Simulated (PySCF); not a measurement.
# triplet GeH4: levels of theory compared

Wanted: a comparison of 6 runs (U-wB97M-V/def2-TZVP, UB2PLYP/def2-TZVP, UB3LYP/def2-TZVP, UCAM-B3LYP/def2-TZVP, UM06-2X/def2-TZVP, UPBE0/def2-TZVP) of triplet GeH4. 

Program for the calculation: PySCF 2.14.0.

3 further runs of the same task are left out: 3 set aside as unsound or not needed. Runs told in other sessions of the task aren't counted.

## 1. The molecule

GeH4 has 5 atoms, charge 0, and is taken as a triplet. As SMILES of the parent species, `[GeH4]`. The shape is that of a PBE0-D4/def2-TZVP optimisation. That shape belongs to the parent species and isn't relaxed for this state.

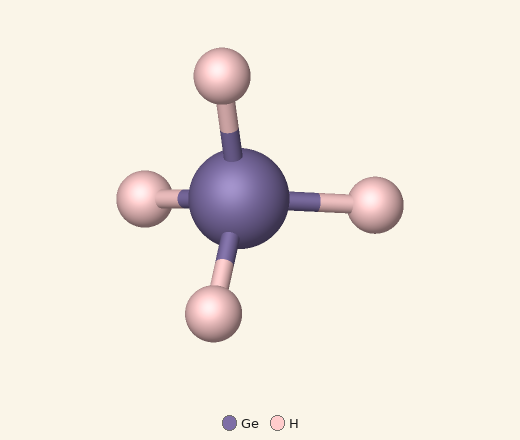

The structure, seen from a chosen angle (germanium purple, hydrogen pink).

## 2. A single-point energy at U-wB97M-V/def2-TZVP (run 1)

Contents of input.py:

```python
from pyscf import gto, dft

molecule = gto.Mole()
molecule.atom = '''
Ge       0.000100       0.000100       0.000000
H        1.148100      -0.756300       0.680600
H       -1.238800      -0.030000       0.904200
H       -0.329200      -0.669100      -1.340600
H        0.419800       1.455400      -0.244100
'''
molecule.basis = 'def2-tzvp'
molecule.verbose = 3
molecule.spin = 2
molecule.charge = 0
molecule.max_memory = 1860
molecule.build()

ks = dft.UKS(molecule, xc='wb97m-v')
ks.conv_tol = 1e-10
ks.grids.level = 5
ks.nlcgrids.level = 1
ks.kernel()
if not ks.converged:
    ks = ks.newton().run(ks.mo_coeff, ks.mo_occ)

e_final = ks.e_tot
print(f'total energy: {e_final:.8f} hartree')
```

Launch:

```bash
OMP_NUM_THREADS=1 python input.py
```

Standard output:

```text
WARN: HOMO 0.0666224842951637 >= LUMO -0.379422745773361

WARN: HOMO -0.144785778928093 >= LUMO -0.299050265002002

WARN: HOMO -0.126271146991972 >= LUMO -0.248153839599977

WARN: HOMO -0.123381458508265 >= LUMO -0.222307318593058

WARN: HOMO -0.127068952700555 >= LUMO -0.21674423312886

WARN: HOMO -0.132632551906961 >= LUMO -0.207980051024085

WARN: HOMO -0.138123708486098 >= LUMO -0.199031890796205

WARN: HOMO -0.135789280101572 >= LUMO -0.195598816943148

WARN: HOMO -0.139412617363897 >= LUMO -0.19244108215711

WARN: HOMO -0.132775245513072 >= LUMO -0.194173281745787

WARN: HOMO -0.136853539701896 >= LUMO -0.192215298217928

WARN: HOMO -0.133419993104099 >= LUMO -0.193449217460164

WARN: HOMO -0.134917408723978 >= LUMO -0.192834308854189

WARN: HOMO -0.135331618452008 >= LUMO -0.192522466098001

WARN: HOMO -0.136162071315028 >= LUMO -0.192270815678213

WARN: HOMO -0.136092154978603 >= LUMO -0.192282282013185

WARN: HOMO -0.13611603863314 >= LUMO -0.192287761113626

WARN: HOMO -0.136115135638288 >= LUMO -0.19228274605039

WARN: HOMO -0.136114273189052 >= LUMO -0.192280784603631

WARN: HOMO -0.136112360020732 >= LUMO -0.192281227269228

WARN: HOMO -0.136113547197592 >= LUMO -0.192282580560643

WARN: HOMO -0.136113874168544 >= LUMO -0.192281481743192

WARN: HOMO -0.136113824106494 >= LUMO -0.192281563737574

WARN: HOMO -0.136113669463175 >= LUMO -0.192281462666292

WARN: HOMO -0.136113687895006 >= LUMO -0.192281601873277

WARN: HOMO -0.136113705632972 >= LUMO -0.192281581711051

converged SCF energy = -2078.93868649215  <S^2> = 2.0015187  2S+1 = 3.0010123
total energy: -2078.93868649 hartree
```

Run time: 74 s. Hardware: 1 thread of Intel Xeon Platinum 8488C (Sapphire Rapids), shared host; peak memory 0.42 GiB.

## 3. The energy at UB2PLYP/def2-TZVP (run 2)

Contents of input.py:

```python
from pyscf import gto, dft, mp

system = gto.M(
    atom='''
Ge     0.000100     0.000100     0.000000
H      1.148100    -0.756300     0.680600
H     -1.238800    -0.030000     0.904200
H     -0.329200    -0.669100    -1.340600
H      0.419800     1.455400    -0.244100
''',
    charge=0,
    spin=2,
    basis='def2-tzvp',
    max_memory=1860,
    verbose=3,
)

calc0 = dft.UKS(system)
calc0.xc = '0.53*HF + 0.47*B88, 0.73*LYP'
calc0.grids.level = 5
calc0.conv_tol = 1e-10
calc0.kernel()
if not calc0.converged:
    calc0 = calc0.newton().run(calc0.mo_coeff, calc0.mo_occ)

pt = mp.MP2(calc0, frozen=9).run()
e_tot = calc0.e_tot + 0.27 * pt.e_corr
print('PT2 part  %.8f' % (0.27 * pt.e_corr))
print('E(%s) = %.9f' % ('B2PLYP', e_tot))
```

Launch:

```bash
OMP_NUM_THREADS=1 python input.py
```

Standard output:

```text
WARN: HOMO 0.0470874876727434 >= LUMO -0.367051612649648

WARN: HOMO -0.101804024563624 >= LUMO -0.322728575150995

WARN: HOMO -0.0828849837020149 >= LUMO -0.268029598623926

WARN: HOMO -0.0833645839437214 >= LUMO -0.240672736126757

WARN: HOMO -0.0891245296904666 >= LUMO -0.235166734252116

WARN: HOMO -0.0944374763068163 >= LUMO -0.223908910054575

WARN: HOMO -0.0941552018364256 >= LUMO -0.21907669004137

WARN: HOMO -0.0939785459453386 >= LUMO -0.216553775450297

WARN: HOMO -0.0945026787999454 >= LUMO -0.215873823449674

WARN: HOMO -0.0936579417390577 >= LUMO -0.216041160456935

WARN: HOMO -0.0942653701231269 >= LUMO -0.215724166526426

WARN: HOMO -0.0943297730187957 >= LUMO -0.215734148020595

WARN: HOMO -0.0941038152557203 >= LUMO -0.215821433208399

WARN: HOMO -0.0942295030597435 >= LUMO -0.215729606291698

WARN: HOMO -0.0942460445520714 >= LUMO -0.215763328999984

WARN: HOMO -0.0942411334214821 >= LUMO -0.215747072168146

WARN: HOMO -0.0942422778778136 >= LUMO -0.215745773847877

WARN: HOMO -0.0942419676598281 >= LUMO -0.215748450731835

WARN: HOMO -0.0942411177654794 >= LUMO -0.215747885533618

WARN: HOMO -0.0942408364561835 >= LUMO -0.215747206639289

WARN: HOMO -0.0942410719789439 >= LUMO -0.215747498835481

converged SCF energy = -2078.61154002058  <S^2> = 2.0028475  2S+1 = 3.0018977
E(UMP2) = -2078.93227122108  E_corr = -0.320731200493775
E(SCS-UMP2) = -2078.91865939706  E_corr = -0.30711937648346
PT2 part  -0.08659742
E(B2PLYP) = -2078.698137445
```

Run time: 16 s. Hardware: 1 thread of Intel Xeon Platinum 8488C (Sapphire Rapids), shared host; peak memory 0.37 GiB.

## 4. The energy at UB3LYP/def2-TZVP (run 3)

Contents of run.py:

```python
from pyscf import gto, dft

mol = gto.M(
    atom='''
Ge     0.000189     0.000189     0.000000
H      2.169595    -1.429200     1.286148
H     -2.340993    -0.056692     1.708690
H     -0.622098    -1.264416    -2.533367
H      0.793307     2.750307    -0.461282
''',
    max_memory=1860,
    verbose=4,
    unit='bohr',
    spin=2,
    basis='def2-tzvp',
    charge=0,
)

ks = dft.UKS(mol)
ks.xc = 'b3lyp'
ks.grids.level = 5
ks.conv_tol = 1e-10
ks.kernel()
if not ks.converged:
    ks = ks.newton().run(ks.mo_coeff, ks.mo_occ)

e_final = ks.e_tot
print('E = %.10f Eh' % e_final)
```

Launch:

```bash
OMP_NUM_THREADS=1 python run.py
```

Standard output:

```text
PySCF version 2.14.0

[... 55 lines left out ...]
[... the frontier-level lines of each cycle are left out ...]
[... 17 lines left out ...]
[... 17 lines left out ...]
[... 17 lines left out ...]
[... 17 lines left out ...]
[... 17 lines left out ...]
[... 17 lines left out ...]
[... 1 line left out ...]
cycle= 19 E= -2079.13880355126  delta_E= -1.31e-09  |g|= 4.01e-06  |ddm|= 0.000705


cycle= 20 E= -2079.13880355145  delta_E= -1.88e-10  |g|= 2.09e-06  |ddm|= 0.000281


cycle= 21 E= -2079.13880355148  delta_E= -3.09e-11  |g|= 5.43e-07  |ddm|= 0.000167


Extra cycle  E= -2079.13880355149  delta_E= -5.46e-12  |g|= 4.47e-07  |ddm|= 1.58e-05
converged SCF energy = -2079.13880355149  <S^2> = 2.0018109  2S+1 = 3.001207
E = -2079.1388035515 Eh
```

It took 17 s on 1 thread of Intel Xeon Platinum 8488C (Sapphire Rapids), shared host; peak memory 0.37 GiB.

Runs 4 to 5 aren't shown in full; the table further down has their settings and results.

## 5. A single-point energy at UPBE0/def2-TZVP (run 6)

Contents of input.py:

```python
from pyscf import gto, dft

molecule = gto.M(
    atom=[
    ('Ge', (0.000100, 0.000100, -0.000000)),
    ('H', (1.148100, -0.756300, 0.680600)),
    ('H', (-1.238800, -0.030000, 0.904200)),
    ('H', (-0.329200, -0.669100, -1.340600)),
    ('H', (0.419800, 1.455400, -0.244100)),
],
    spin=2,
    verbose=3,
    basis='def2-tzvp',
    charge=0,
    max_memory=1860,
)

myscf = dft.UKS(molecule, xc='pbe0')
myscf.conv_tol = 1e-10
myscf.grids.level = 5
myscf.kernel()
if not myscf.converged:
    myscf = myscf.newton().run(myscf.mo_coeff, myscf.mo_occ)

etot = myscf.e_tot
print(f'total energy: {etot:.8f} hartree')
```

Launch:

```bash
OMP_NUM_THREADS=1 python input.py
```

Standard output:

```text
WARN: HOMO 0.0163690038593334 >= LUMO -0.357332727784665

WARN: HOMO -0.0933365090235059 >= LUMO -0.357777454617328

WARN: HOMO -0.064626859063754 >= LUMO -0.300672123835153

WARN: HOMO -0.0688132362716933 >= LUMO -0.287179937928189

WARN: HOMO -0.0708608607944674 >= LUMO -0.277505170024789

WARN: HOMO -0.0732569738045861 >= LUMO -0.271494055093973

WARN: HOMO -0.0739227176651642 >= LUMO -0.264322977698751

WARN: HOMO -0.0729638101634009 >= LUMO -0.262808663041954

WARN: HOMO -0.0735708169181946 >= LUMO -0.261563628161782

WARN: HOMO -0.0734523082697649 >= LUMO -0.26186822638822

WARN: HOMO -0.0735160531404979 >= LUMO -0.261684631194433

WARN: HOMO -0.0736179002021791 >= LUMO -0.261636791595447

WARN: HOMO -0.073575582374767 >= LUMO -0.261662377059992

WARN: HOMO -0.0735931933217229 >= LUMO -0.261657987509908

WARN: HOMO -0.073592958340547 >= LUMO -0.261653203685082

WARN: HOMO -0.073592008495531 >= LUMO -0.261654094174903

WARN: HOMO -0.0735929997784339 >= LUMO -0.26165562460778

WARN: HOMO -0.0735924102285486 >= LUMO -0.261655231858847

WARN: HOMO -0.073592538311952 >= LUMO -0.261655585446731

converged SCF energy = -2078.81764239914  <S^2> = 2.0021318  2S+1 = 3.0014209
total energy: -2078.81764240 hartree
```

Wall time 14 s (1 thread of Intel Xeon Platinum 8488C (Sapphire Rapids), shared host); peak memory 0.37 GiB.

## 6. Overview of the runs

```csv
run,level,nlc grid,frozen core orbitals,energy (Eh),dipole moment (D),HOMO energy (eV),⟨S²⟩,wall time
1,U-wB97M-V/def2-TZVP,1,–,-2078.938686,0.72,-3.70,2.002,74 s
2,UB2PLYP/def2-TZVP,–,9,-2078.698137,0.76,-2.56,2.003,16 s
3,UB3LYP/def2-TZVP,–,–,-2079.138804,0.62,-1.82,2.002,17 s
4,UCAM-B3LYP/def2-TZVP,–,–,-2079.196926,0.62,-2.95,2.002,28 s
5,UM06-2X/def2-TZVP,–,–,-2079.065650,1.00,-2.80,2.004,34 s
6,UPBE0/def2-TZVP,–,–,-2078.817642,0.73,-2.00,2.002,14 s
```

## 7. What came out

| quantity | value |
| --- | --- |
| run 6: total energy | -2078.81764 Eh |
| run 6: dipole moment | 0.73 D |
| run 6: HOMO energy (highest over α and β) | -2.00 eV |
| run 6: ⟨S²⟩ | 2.002 |

In words: The dipole moment (its size) runs from 0.62 D (UCAM-B3LYP/def2-TZVP) to 1.00 D (UM06-2X/def2-TZVP). Totals of different functionals can't be ranked against each other. All runs together took 3.1 min, the longest 74 s.
